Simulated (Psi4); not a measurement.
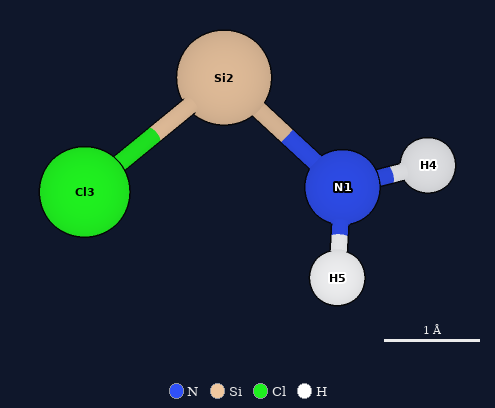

Fig. 1: The structure (ball-and-stick view, seen at a tilt; atoms are numbered from 1 in the order of the input). Bond lengths as drawn: Cl–Si 2.10 Å, H–N 1.01 Å and N–Si 1.70 Å.

Single-point calculation of SiNH₂Cl

- system: SiNH₂Cl, SMILES N[Si]Cl
- method: r2SCAN/cc-pVTZ, RKS (Psi4 1.11)

The geometry comes from this level: PBE0-D4/def2-TZVP.

Input file (calc.py)
```python
import psi4

psi4.set_memory('1600 MB')
psi4.set_num_threads(1)
psi4.set_output_file('run.log', False)

mol = psi4.geometry("""
0 1
N     -0.148200     0.583400    -0.233900
Si    -0.116200    -0.341800     1.192600
Cl     0.649000    -2.124500     0.377300
H     -0.473300     1.538600    -0.227400
H      0.138600     0.270600    -1.150000
symmetry c1
""")

psi4.set_options(dict(basis='cc-pVTZ', scf_type='df', damping_percentage=30))

e, wfn = psi4.energy('r2scan', return_wfn=True)
print('E =', round(e, 9))
```

Hardware: 1 thread of Intel Xeon (Sapphire Rapids), 16 GiB of memory available, shared host.

Launched with:
```bash
python calc.py
```

The program's output
```
h
    h
    h

    -----------------------------------------------------------------------

    Memory:     1.5 GiB
    Threads:    1
                ecpint, einsums, f̶o̶r̶t̶e̶, gauxc, gcp, g̶d̶m̶a̶, geometric, g̶p̶u̶_̶d̶f̶c̶c̶,
                i̶n̶t̶e̶g̶r̶a̶t̶o̶r̶x̶x̶, i̶p̶i̶, libefp, m̶d̶i̶, m̶p̶2̶d̶, m̶r̶c̶c̶, ooo,
                o̶p̶e̶n̶f̶e̶r̶m̶i̶o̶n̶p̶s̶i̶4̶, pcmsolver, p̶s̶i̶4̶f̶o̶c̶k̶c̶i̶, p̶s̶i̶x̶a̶s̶,
                p̶y̶e̶i̶n̶s̶u̶m̶s̶, r̶e̶s̶p̶, s̶i̶m̶i̶n̶t̶, s̶n̶s̶m̶p̶2̶,
                v̶2̶r̶d̶m̶_̶c̶a̶s̶s̶c̶f̶

   => Loading Basis Set <=

    Name: CC-PVTZ
    Role: ORBITAL
    Keyword: BASIS

         ---------------------------------------------------------
                                   SCF
                              RKS Reference
                        1 Threads,   1525 MiB Core
         ---------------------------------------------------------

  ==> Geometry <==

    Molecular point group: c1
    Full point group: C1

    Geometry (in Angstrom), charge = 0, multiplicity = 1:

       Center              X                  Y                   Z               Mass
    ------------   -----------------  -----------------  -----------------  -----------------
         N           -0.363882885511     1.518770799749    -0.764461603631    14.003074004430
         SI          -0.331882885511     0.593570799749     0.662038396369    27.976926534650
         CL           0.433317114489    -1.189129200251    -0.153261603631    34.968852682000
         H           -0.688982885511     2.473970799749    -0.757961603631     1.007825032230
         H           -0.077082885511     1.205970799749    -1.680561603631     1.007825032230

  Running in c1 symmetry.

  Rotational constants: A =      0.66028  B =      0.15272  C =      0.12403 [cm^-1]
  Rotational constants: A =  19794.80947  B =   4578.29043  C =   3718.29546 [MHz]
  Nuclear repulsion =  131.390318799166209

  Charge       = 0
  Multiplicity = 1
  Electrons    = 40
  Nalpha       = 20
  Nbeta        = 20

  ==> Algorithm <==

  SCF Algorithm Type is DF.
  DIIS enabled.
  MOM disabled.
  Fractional occupation disabled.
  Guess Type is SAD.
  Energy threshold   = 1.00e-06
  Density threshold  = 1.00e-06
  Integral threshold = 1.00e-12

  ==> Primary Basis <==

  Basis Set: CC-PVTZ
    Blend: CC-PVTZ
    Number of shells: 46
    Number of basis functions: 126
    Number of Cartesian functions: 143
    Spherical Harmonics?: true
    Max angular momentum: 3

  ==> DFT Potential <==

   => LibXC <=

    Version 7.1.2

   => Composite Functional: R2SCAN <=

    r2SCAN Meta-GGA XC Functional  (0.1021/acs.jpclett.0c02405)

    Deriv               =              1
    GGA                 =           TRUE
    Meta                =           TRUE

    Exchange Hybrid     =          FALSE
    MP2 Hybrid          =          FALSE

   => Exchange Functionals <=

    1.0000   XC_MGGA_X_R2SCAN

   => Correlation Functionals <=

    1.0000   XC_MGGA_C_R2SCAN

   => LibXC Density Thresholds  <==

    XC_MGGA_C_R2SCAN:  1.00E-15
    XC_MGGA_X_R2SCAN:  1.00E-11

   => Molecular Quadrature <=

    Radial Scheme          =       TREUTLER
    Pruning Scheme         =           NONE
    Nuclear Scheme         =       TREUTLER

    Blocking Scheme        =         OCTREE
    BS radius alpha        =              1
    Pruning alpha          =              1
    Radial Points          =             75
    Spherical Points       =            302
    Total Points           =         107634
    Total Blocks           =            869
    Max Points             =            256
    Max Functions          =            126
    Weights Tolerance      =       1.00E-15

   => Loading Basis Set <=

    Name: (CC-PVTZ AUX)
    Role: JKFIT
    Keyword: DF_BASIS_SCF

  ==> Integral Setup <==

  DFHelper Memory: AOs need 0.049 GiB; user supplied 0.252 GiB.
  SCF_SUBTYPE=INCORE selected. In-core MEM_DF algorithm will be used.
  Using in-core AOs.

  ==> MemDFJK: Density-Fitted J/K Matrices <==

    J tasked:                   Yes
    K tasked:                    No
    wK tasked:                   No
    Memory [MiB]:               258
    Algorithm:                 Core
    Schwarz Cutoff:           1E-12
    Mask sparsity (%):       0.2394
    Fitting Condition:        1E-10

   => Auxiliary Basis Set <=

  Basis Set: (CC-PVTZ AUX)
    Blend: CC-PVTZ-JKFIT
    Number of shells: 119
    Number of basis functions: 381
    Number of Cartesian functions: 456
    Spherical Harmonics?: true
    Max angular momentum: 4

  Cached 100.0% of DFT collocation blocks in 0.865 [GiB].

  Minimum eigenvalue in the overlap matrix is 1.6716092808E-03.
  Reciprocal condition number of the overlap matrix is 2.8133130449E-04.
    Using symmetric orthogonalization.

  ==> Pre-Iterations <==

  SCF Guess: Superposition of Atomic Densities via on-the-fly atomic UHF (no occupation information).

   -------------------------
    Irrep   Nso     Nmo
   -------------------------
     A        126     126
   -------------------------
    Total     126     126
   -------------------------

  ==> Iterations <==

                           Total Energy        Delta E     RMS |[F,P]|

   @DF-RKS iter SAD:  -805.26389085773587   -8.05264e+02   0.00000e+00
   @DF-RKS iter   1:  -805.33467367557489   -7.07828e-02   7.28045e-03 DIIS/ADIIS
   @DF-RKS iter   2:  -803.97417490829253    1.36050e+00   1.24827e-02 DIIS/ADIIS/DAMP=30%
   @DF-RKS iter   3:  -804.40659135015358   -4.32416e-01   1.98075e-03 DIIS/ADIIS/DAMP=30%
   @DF-RKS iter   4:  -804.92683015678540   -5.20239e-01   2.92586e-03 DIIS/ADIIS/DAMP=30%
   @DF-RKS iter   5:  -805.65302103286808   -7.26191e-01   1.55436e-03 DIIS/ADIIS/DAMP=30%
   @DF-RKS iter   6:  -805.51645462362887    1.36566e-01   9.88348e-04 DIIS/ADIIS/DAMP=30%
   @DF-RKS iter   7:  -805.60299069621601   -8.65361e-02   5.87480e-04 DIIS/ADIIS/DAMP=30%
   @DF-RKS iter   8:  -805.64276472156757   -3.97740e-02   4.13896e-04 DIIS/ADIIS/DAMP=30%
   @DF-RKS iter   9:  -805.65852787970039   -1.57632e-02   2.94112e-04 DIIS/ADIIS/DAMP=30%
   @DF-RKS iter  10:  -805.65982256893244   -1.29469e-03   1.96335e-04 DIIS/ADIIS/DAMP=30%
   @DF-RKS iter  11:  -805.65952317181984    2.99397e-04   4.93700e-05 DIIS/DAMP=30%
   @DF-RKS iter  12:  -805.66789075965482   -8.36759e-03   4.56813e-05 DIIS/DAMP=30%
   @DF-RKS iter  13:  -805.66738700043425    5.03759e-04   1.94137e-05 DIIS/DAMP=30%
   @DF-RKS iter  14:  -805.66901273729763   -1.62574e-03   1.23292e-05 DIIS/DAMP=30%
   @DF-RKS iter  15:  -805.66916549654059   -1.52759e-04   4.38986e-06 DIIS/DAMP=30%
   @DF-RKS iter  16:  -805.66952251497105   -3.57018e-04   6.88358e-07 DIIS/DAMP=30%
   @DF-RKS iter  17:  -805.67020891035361   -6.86395e-04   3.06971e-06 DIIS/DAMP=30%
   @DF-RKS iter  18:  -805.67010787026913    1.01040e-04   4.42243e-07 DIIS/DAMP=30%
   @DF-RKS iter  19:  -805.67010936892302   -1.49865e-06   2.49677e-07 DIIS/DAMP=30%
   @DF-RKS iter  20:  -805.67031907608123   -2.09707e-04   6.02280e-07 DIIS/DAMP=30%
   @DF-RKS iter  21:  -805.67024440803357    7.46680e-05   4.99038e-08 DIIS/DAMP=30%
   @DF-RKS iter  22:  -805.67028266224929   -3.82542e-05   1.06571e-07 DIIS/DAMP=30%
   @DF-RKS iter  23:  -805.67028771811647   -5.05587e-06   1.09709e-07 DIIS/DAMP=30%
   @DF-RKS iter  24:  -805.67029046117011   -2.74305e-06   1.75941e-07 DIIS/DAMP=30%
   @DF-RKS iter  25:  -805.67029501033005   -4.54916e-06   2.27878e-07 DIIS/DAMP=30%
   @DF-RKS iter  26:  -805.67027553826017    1.94721e-05   6.93258e-08 DIIS/DAMP=30%
   @DF-RKS iter  27:  -805.67028486840820   -9.33015e-06   4.42810e-08 DIIS/DAMP=30%
   @DF-RKS iter  28:  -805.67028771292553   -2.84452e-06   3.98954e-08 DIIS/DAMP=30%
   @DF-RKS iter  29:  -805.67028633692235    1.37600e-06   2.90687e-08 DIIS/DAMP=30%
   @DF-RKS iter  30:  -805.67028641040815   -7.34858e-08   5.17348e-09 DIIS/DAMP=30%
  Energy and wave function converged.

  ==> Post-Iterations <==

   Electrons on quadrature grid:
      Ntotal   =   40.0000021866 ; deviation = 2.187e-06

    Orbital Energies [Eh]
    ---------------------

    Doubly Occupied:

       1A   -101.202046     2A    -65.871253     3A    -14.175848
       4A     -9.355872     5A     -7.097356     6A     -7.094098
       7A     -7.092782     8A     -5.232135     9A     -3.576736
      10A     -3.574432    11A     -3.569431    12A     -0.845010
      13A     -0.771593    14A     -0.492522    15A     -0.488949
      16A     -0.375006    17A     -0.317138    18A     -0.298818
      19A     -0.274161    20A     -0.228662

    Virtual:

      21A     -0.081285    22A     -0.006352    23A      0.034479
      24A      0.085104    25A      0.093838    26A      0.166811
      27A      0.196879    28A      0.216148    29A      0.249894
      30A      0.255786    31A      0.260689    32A      0.277922
      33A      0.279018    34A      0.341564    35A      0.379725
      36A      0.383943    37A      0.414347    38A      0.456489
      39A      0.472535    40A      0.490925    41A      0.501496
      42A      0.503750    43A      0.564124    44A      0.576164
      45A      0.592608    46A      0.644682    47A      0.678326
      48A      0.699989    49A      0.719063    50A      0.900311
      51A      0.916519    52A      0.973727    53A      0.979302
      54A      1.004057    55A      1.016377    56A      1.026187
      57A      1.037391    58A      1.092759    59A      1.134490
      60A      1.187871    61A      1.195628    62A      1.251225
      63A      1.279383    64A      1.322418    65A      1.348678
      66A      1.443051    67A      1.514847    68A      1.555967
      69A      1.636126    70A      1.711923    71A      1.750562
      72A      1.776605    73A      1.953087    74A      1.971723
      75A      2.011519    76A      2.022072    77A      2.065330
      78A      2.109881    79A      2.116828    80A      2.127734
      81A      2.140066    82A      2.181763    83A      2.226566
      84A      2.262731    85A      2.293774    86A      2.300030
      87A      2.403069    88A      2.475287    89A      2.547065
      90A      2.624340    91A      2.921993    92A      2.935158
      93A      3.008896    94A      3.199265    95A      3.216443
      96A      3.296010    97A      3.329872    98A      3.503344
      99A      3.555455   100A      3.611588   101A      3.612831
     102A      3.778093   103A      3.909053   104A      3.961889
     105A      4.040632   106A      4.085508   107A      4.200292
     108A      4.234962   109A      4.300876   110A      4.337592
     111A      4.463880   112A      4.492617   113A      4.625644
     114A      4.739024   115A      4.865305   116A      4.978633
     117A      5.035499   118A      5.544812   119A      5.705126
     120A      5.758968   121A      5.783143   122A      5.837075
     123A      6.001917   124A      6.197518   125A      7.008483
     126A     11.959406

    Final Occupation by Irrep:
              A
    DOCC [    20 ]
    NA   [    20 ]
    NB   [    20 ]

  @DF-RKS Final Energy:  -805.67028641040815

   => Energetics <=

    Nuclear Repulsion Energy =            131.3903187991662094
    One-Electron Energy =               -1374.1332940339532342
    Two-Electron Energy =                 493.8197226993186746
    DFT Exchange-Correlation Energy =     -56.7470338749396461
    Empirical Dispersion Energy =           0.0000000000000000
    VV10 Nonlocal Energy =                  0.0000000000000000
    Total Energy =                       -805.6702864104081527

Computation Completed

Properties will be evaluated at   0.000000,   0.000000,   0.000000 [a0]

Properties computed using the SCF density matrix

 Multipole Moments:

 ------------------------------------------------------------------------------------
     Multipole            Electronic (a.u.)      Nuclear  (a.u.)        Total (a.u.)
 ------------------------------------------------------------------------------------

 L = 1.  Multiply by 2.5417464519 to convert [e a0] to [Debye]
 Dipole X            :          0.9180330           -1.1210147           -0.2029817
 Dipole Y            :         -3.6140118            4.5469305            0.9329186
 Dipole Z            :          1.5551404           -2.1290867           -0.5739462
 Magnitude           :                                                    1.1139807

 ------------------------------------------------------------------------------------

	total time  =         23 seconds =       0.38 minutes
```

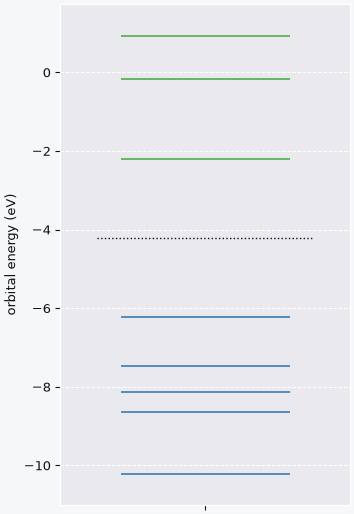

Fig. 2: Orbital energies near the frontier; the dotted line parts filled from empty levels, and levels within 0.02 eV of each other stand side by side. Highest filled −6.22 eV, lowest empty −2.21 eV, 4.01 eV apart.

Key numbers

```csv
quantity,value
outcome,converged
total energy,−805.670286 hartree
basis functions,126
HOMO,−6.22 eV
LUMO,−2.21 eV
dipole moment,2.83 D
wall time,25 s
peak memory,1.2 GiB
```
